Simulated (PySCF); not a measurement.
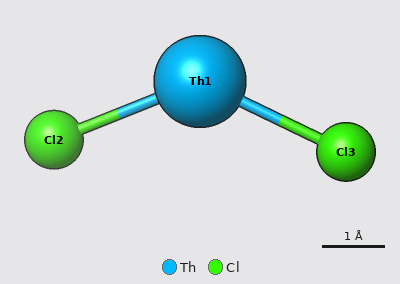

Starting structure of ThCl2 (charge +2). Style: ball-and-stick. Shown at a tilt.

These are results of RKS PBE0, Th Stuttgart RSC 1997 with ECP60, Cl def2-SVP; non-relativistic Hamiltonian with scalar-relativistic core potentials; density fitting (PySCF), not measurements.

Input file:
```
mol = gto.M(atom='''
Th     0.00000     0.00000    -0.24865
Cl     2.39890    -0.00000     0.82495
Cl    -2.39890     0.00000     0.82495''',
    basis={'Th': 'Stuttgart RSC 1997', 'Cl': 'def2-SVP'},
    ecp={'Th': 'Stuttgart RSC 1997'},
    charge=2, spin=0)
mf = dft.RKS(mol, xc='PBE0')
mf.grids.atom_grid = (50, 194)  # f atoms: at least (60, 302), unpruned
mf = mf.density_fit()  # Th AutoAux, Cl def2-universal-JKFIT
mf.conv_tol = 1e-08; mf.max_cycle = 55
mf.kernel(dm0)
# quasi-Newton relaxation in Cartesian coordinates to a largest gradient under 0.00045 Eh/bohr, steps kept in the point group
```

Command:
```bash
OMP_NUM_THREADS=2 python run.py
```

**Predict the outcome.**

The energy falls by 0.882 eV in 9 geometry steps. Largest force component: 2.8 eV/Å at the start, 0.00048 eV/Å at the end. The largest moves after the best rigid fit, 0.54 Å, are those of Cl2 and Cl3. By element the largest moves are Cl 0.54 Å, Th 0.28 Å. Near-neighbour distances that change, for instance: Th1–Cl2 2.628 → 2.404 Å. Among the angles between lasting bonds that change: Cl2–Th1–Cl3 131.8° → 102.9°. Cost: 41 s on 2 threads of Arm Neoverse V2, with other jobs on the host, peak memory 0.66 GiB.

Step by step:

```csv
step,"E − E(0), eV","largest force component, eV/Å"
0,0.0000,2.8147
1,-0.6183,1.2212
2,-0.7277,0.8714
3,-0.7789,0.3907
4,-0.8254,0.9800
5,-0.8524,0.3515
6,-0.8721,0.1206
7,-0.8822,0.0862
8,-0.8824,0.0063
9,-0.8825,0.0005
```

The structure at the end:

```xyz
3

Th    0.0000    0.0000   -0.5310
Cl    1.8803    0.0000    0.9661
Cl   -1.8803    0.0000    0.9661
```

The end point in the same view:

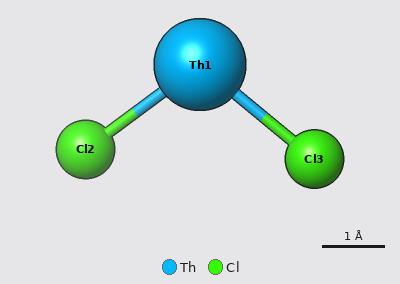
